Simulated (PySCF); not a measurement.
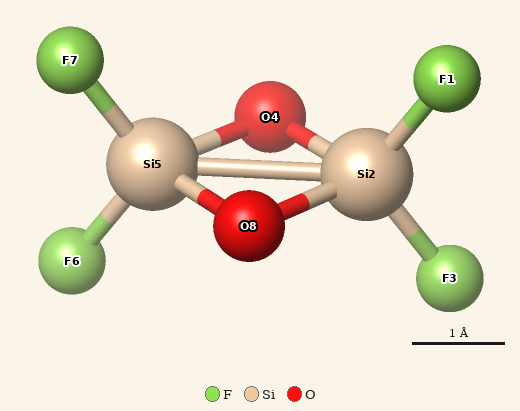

**Figure 1.** The starting structure (ball-and-stick view, seen at a tilt; atoms are numbered from 1 in the order of the input). Bond lengths as drawn: F–Si 1.56 to 1.57 Å, O–Si 1.62 to 1.67 Å and Si–Si 2.35 Å.

## Geometry relaxation of Si$_{2}$O$_{2}$F$_{4}$

The run: geometry relaxation of Si$_{2}$O$_{2}$F$_{4}$. Method and program: PBE0-D3(BJ)/def2-SVP geometry optimisation, gas phase (PySCF 2.14.0).

The input
```
{"job": {"xc": "PBE0", "basis": "def2-SVP", "d3": "d3bj", "grid": 2, "kind": "geom", "shake": 0.01}, "charge": 0, "multiplicity": 1}
F     -0.757268     0.828577     2.155619
Si    -0.276491     0.917832     0.664911
F     -0.202608     2.420223     0.203897
O     -1.063389    -0.047266    -0.380534
Si     0.267560    -0.929726    -0.677160
F      0.776838    -0.845023    -2.151937
F      0.190231    -2.426441    -0.216256
O      1.111204     0.053272     0.373560
```

The first line tells a small driver script what to run in PySCF; the rest is the geometry in Å.

Command:
```bash
OMP_NUM_THREADS=1 python <driver script> task.json out
```

Log
```
step   0  E = -1127.81683304  max force = 0.052699
step   1  E = -1127.82192792  max force = 0.006165
step   2  E = -1127.82249344  max force = 0.001970
step   3  E = -1127.82254286  max force = 0.000899
step   4  E = -1127.82256364  max force = 0.000629
step   5  E = -1127.82257786  max force = 0.001222
step   6  E = -1127.82259674  max force = 0.001233
step   7  E = -1127.82261045  max force = 0.000926
step   8  E = -1127.82261926  max force = 0.000357
optimisation converged
```

Trajectory as extended XYZ (Å, eV, eV/Å), 9 frames, from step=0 to step=8
```
8
Properties=species:S:1:pos:R:3:forces:R:3 step=0 energy=-30689.45920
F    -0.7573    0.8286    2.1556   -0.3500   0.1909   0.7323
Si   -0.2765    0.9178    0.6649    1.0308   0.1405   0.1424
F    -0.2026    2.4202    0.2039   -0.0983   0.6565   0.0448
O    -1.0634   -0.0473   -0.3805   -2.7099  -0.1697  -0.8198
Si    0.2676   -0.9297   -0.6772    0.9665   0.3028   0.6834
F     0.7768   -0.8450   -2.1519    0.3129  -0.1954  -1.0540
F     0.1902   -2.4264   -0.2163   -0.0243  -0.8493   0.0320
O     1.1112    0.0533    0.3736    0.8723  -0.0763   0.2390
8
Properties=species:S:1:pos:R:3:forces:R:3 step=1 energy=-30689.59784
F    -0.7852    0.8919    2.1646    0.0634  -0.2106   0.0444
Si   -0.2694    0.9032    0.6622   -0.2208   0.2632   0.1781
F    -0.2390    2.4426    0.2722    0.1062  -0.0342  -0.2015
O    -1.1177   -0.0844   -0.3889    0.0878   0.0017   0.0170
Si    0.2890   -0.9425   -0.6876   -0.0975  -0.3170  -0.2491
F     0.7802   -0.9306   -2.1979    0.0194   0.1940  -0.0144
F     0.2350   -2.4813   -0.2965   -0.0107   0.0383   0.1889
O     1.1342    0.0425    0.3635    0.0522   0.0646   0.0367
8
Properties=species:S:1:pos:R:3:forces:R:3 step=2 energy=-30689.61323
F    -0.7720    0.8601    2.1725    0.0407   0.0241  -0.0391
Si   -0.2736    0.9087    0.6645   -0.0400   0.0076   0.0264
F    -0.2253    2.4369    0.2328   -0.0046  -0.0439   0.0274
O    -1.1208   -0.0856   -0.3802   -0.0652  -0.0136  -0.0235
Si    0.2826   -0.9438   -0.6859   -0.0281  -0.1013  -0.0941
F     0.7720   -0.9038   -2.1967   -0.0043   0.0526   0.0110
F     0.2356   -2.4782   -0.2764    0.0034   0.0500   0.0615
O     1.1288    0.0473    0.3610    0.0982   0.0246   0.0304
8
Properties=species:S:1:pos:R:3:forces:R:3 step=3 energy=-30689.61458
F    -0.7613    0.8604    2.1739    0.0172   0.0156  -0.0063
Si   -0.2735    0.9067    0.6633    0.0028  -0.0192   0.0127
F    -0.2281    2.4339    0.2314   -0.0121  -0.0061   0.0083
O    -1.1251   -0.0901   -0.3767   -0.0209  -0.0077  -0.0012
Si    0.2800   -0.9452   -0.6875    0.0019  -0.0280  -0.0462
F     0.7647   -0.8966   -2.1993   -0.0117   0.0085   0.0099
F     0.2392   -2.4765   -0.2686    0.0038   0.0275   0.0227
O     1.1311    0.0490    0.3552    0.0192   0.0094   0.0002
8
Properties=species:S:1:pos:R:3:forces:R:3 step=4 energy=-30689.61514
F    -0.7437    0.8617    2.1780    0.0028   0.0022   0.0139
Si   -0.2713    0.9048    0.6631    0.0227  -0.0223   0.0030
F    -0.2345    2.4317    0.2310   -0.0122   0.0145  -0.0084
O    -1.1295   -0.0956   -0.3689    0.0118  -0.0017   0.0137
Si    0.2767   -0.9461   -0.6900    0.0142   0.0324  -0.0020
F     0.7503   -0.8939   -2.2049   -0.0146  -0.0204   0.0020
F     0.2446   -2.4740   -0.2608    0.0036  -0.0057  -0.0049
O     1.1346    0.0527    0.3442   -0.0284   0.0011  -0.0174
8
Properties=species:S:1:pos:R:3:forces:R:3 step=5 energy=-30689.61553
F    -0.7189    0.8637    2.1848   -0.0039  -0.0072   0.0198
Si   -0.2665    0.9041    0.6640    0.0244  -0.0117  -0.0060
F    -0.2420    2.4305    0.2299   -0.0079   0.0199  -0.0147
O    -1.1339   -0.1008   -0.3564    0.0282   0.0026   0.0191
Si    0.2717   -0.9466   -0.6929    0.0131   0.0628   0.0323
F     0.7278   -0.8963   -2.2127   -0.0130  -0.0320  -0.0058
F     0.2498   -2.4712   -0.2536    0.0032  -0.0300  -0.0212
O     1.1391    0.0581    0.3285   -0.0441  -0.0045  -0.0236
8
Properties=species:S:1:pos:R:3:forces:R:3 step=6 energy=-30689.61604
F    -0.6751    0.8687    2.1964   -0.0087  -0.0148   0.0171
Si   -0.2558    0.9051    0.6660    0.0126   0.0104  -0.0180
F    -0.2506    2.4305    0.2270    0.0019   0.0160  -0.0131
O    -1.1400   -0.1067   -0.3330    0.0316   0.0056   0.0157
Si    0.2619   -0.9474   -0.6965    0.0032   0.0634   0.0634
F     0.6856   -0.9066   -2.2253   -0.0047  -0.0273  -0.0141
F     0.2549   -2.4683   -0.2443    0.0017  -0.0437  -0.0307
O     1.1463    0.0663    0.3013   -0.0376  -0.0097  -0.0204
8
Properties=species:S:1:pos:R:3:forces:R:3 step=7 energy=-30689.61642
F    -0.6630    0.8713    2.1995   -0.0032  -0.0092   0.0060
Si   -0.2511    0.9071    0.6668    0.0009   0.0173  -0.0160
F    -0.2487    2.4320    0.2251    0.0051   0.0042  -0.0037
O    -1.1409   -0.1057   -0.3257    0.0150   0.0028   0.0075
Si    0.2580   -0.9477   -0.6962   -0.0043   0.0258   0.0476
F     0.6724   -0.9132   -2.2279   -0.0007  -0.0104  -0.0111
F     0.2525   -2.4693   -0.2444    0.0008  -0.0237  -0.0204
O     1.1480    0.0670    0.2945   -0.0135  -0.0068  -0.0098
8
Properties=species:S:1:pos:R:3:forces:R:3 step=8 energy=-30689.61666
F    -0.6573    0.8747    2.2003    0.0036   0.0006  -0.0051
Si   -0.2469    0.9099    0.6670   -0.0067   0.0132  -0.0087
F    -0.2406    2.4342    0.2228    0.0047  -0.0062   0.0057
O    -1.1409   -0.1020   -0.3219   -0.0048  -0.0004  -0.0007
Si    0.2542   -0.9487   -0.6945   -0.0080  -0.0184   0.0123
F     0.6646   -0.9187   -2.2277    0.0009   0.0073  -0.0026
F     0.2455   -2.4723   -0.2473   -0.0004   0.0056  -0.0031
O     1.1485    0.0644    0.2929    0.0107  -0.0016   0.0022
```

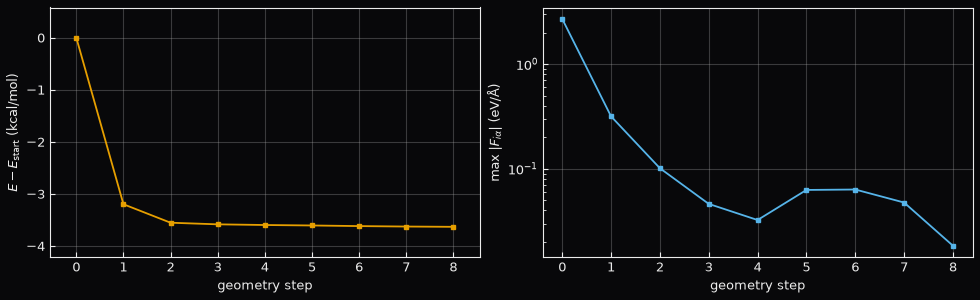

**Figure 2.** Progress of the relaxation, step by step (steps are counted from 0).

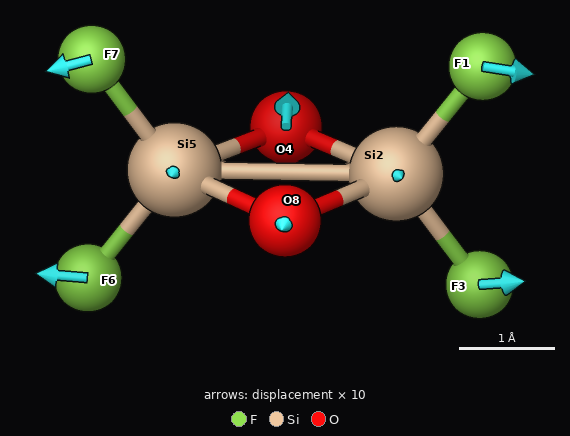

**Figure 3.** The starting structure with the displacements as teal arrows, magnified 10 times (ball-and-stick view, seen at a tilt). The two geometries are laid on each other by the best rigid fit. F1 moves most after the best rigid fit: 0.059 Å. Largest moves by element: F 0.059 Å, O 0.056 Å, Si 0.013 Å. Distances before and after: O4–Si5 1.624 → 1.674 Å, Si2–O4 1.626 → 1.674 Å, Si5–F6 1.563 → 1.587 Å, F1–Si2 1.569 → 1.588 Å. Among the angles that change: F6–Si5–F7 110.2° → 107.0°, Si2–O4–Si5 92.5° → 89.5°. After 8 geometry steps the energy has fallen by 3.63 kcal/mol. Largest force component: 2.7 eV/Å at the start, 0.018 eV/Å at the end. (Atoms are counted from 1 in the order of the input.)

Results in brief

| quantity | value |
| --- | --- |
| outcome | converged |
| total energy | −1127.822619 hartree |
| dipole moment | 0.01 D |
| point group | D2h |
| hardware | 1 CPU thread, shared host |
| wall time | 77 s |
| peak memory | 0.62 GiB |
